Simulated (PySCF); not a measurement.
## Electronic structure of C8H6FO (SMILES C=[C]c1c(O)cccc1F) (doublet) in real space

```xyz
16

C     2.8466    1.3287    0.2826
C     1.6581    0.8494    0.1816
C     0.4070    0.3591    0.0775
C     0.1573   -1.0256   -0.2170
O     1.2516   -1.8133   -0.3824
C    -1.1297   -1.5010   -0.3197
C    -2.2246   -0.6590   -0.1428
C    -2.0283    0.6886    0.1443
C    -0.7531    1.1733    0.2492
F    -0.5578    2.4820    0.5271
H     3.3861    1.3510    1.2208
H     3.3810    1.7366   -0.5659
H     0.9766   -2.7171   -0.5811
H    -1.2908   -2.5477   -0.5425
H    -3.2242   -1.0522   -0.2289
H    -2.8631    1.3563    0.2856
```

Geometry: GFN2-xTB.

Level of theory: UKS B3LYP, pcH-1 on C F H O, non-relativistic, mean-field spin-orbit, GIAO (PySCF 2.14.0, density-fitted response routines).

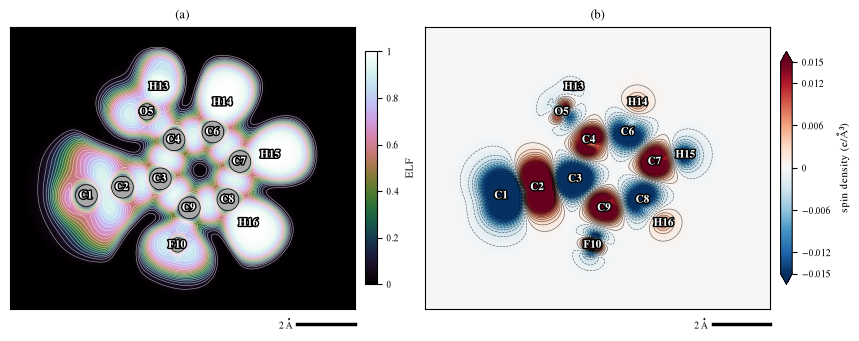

Figure 1. (a) electron localisation function; (b) spin density on the plane of atoms C4, C6 and C7. Grey discs cover the atomic cores in the ELF map.

What does the map show?

The section cuts through C, O, F and H sites. C–C (1.29 Å): the ELF peaks at about 0.90 between the atoms: a multiple bond. C–F (1.35 Å): the ELF peaks at about 0.85 between the atoms (a polar covalent bond). C–O (1.36 Å): the ELF peaks at about 0.90 between the atoms, as expected for a shared but strongly polarised pair. O–H (0.97 Å): the ELF climbs to about 1 towards the hydrogen, as it does in any bond to H (an ordinary covalent bond to hydrogen). C–C (1.35 Å): the ELF peaks at about 0.95 between the atoms (localised, covalent bonding). The ELF also peaks beside F10 and O5, away from the bonds: non-bonding electrons, paired or unpaired. The unpaired spin (1 electron) lies mostly on C2 (about 0.4), C7 (about 0.2), C9 (about 0.2) and C4 (about 0.1), in electrons by Hirshfeld's partition.

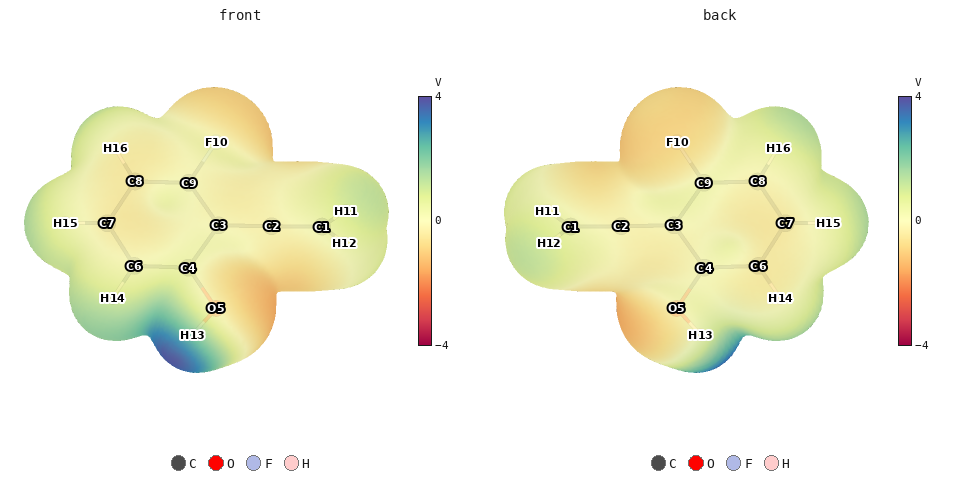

Figure 2. The electrostatic potential painted on the density surface at 0.004 e/bohr³, seen from the front and from behind; the colour scale runs from red (negative) to blue (positive).

Which sites attract a positive test charge, and which a negative one?

A positive charge is drawn to the negative regions and a negative charge to the positive ones. The most negative region (about −1.5 V) lies over O5, the most positive (about +3.8 V) over H13. O5 is a likely acceptor of a hydrogen bond.

Time and hardware: the PySCF run behind this (16 atoms in its input) needed 1.8 min of wall time on one thread of Arm Neoverse V2, with a peak memory of 1.1 GiB. The host was shared, so the time is rough.
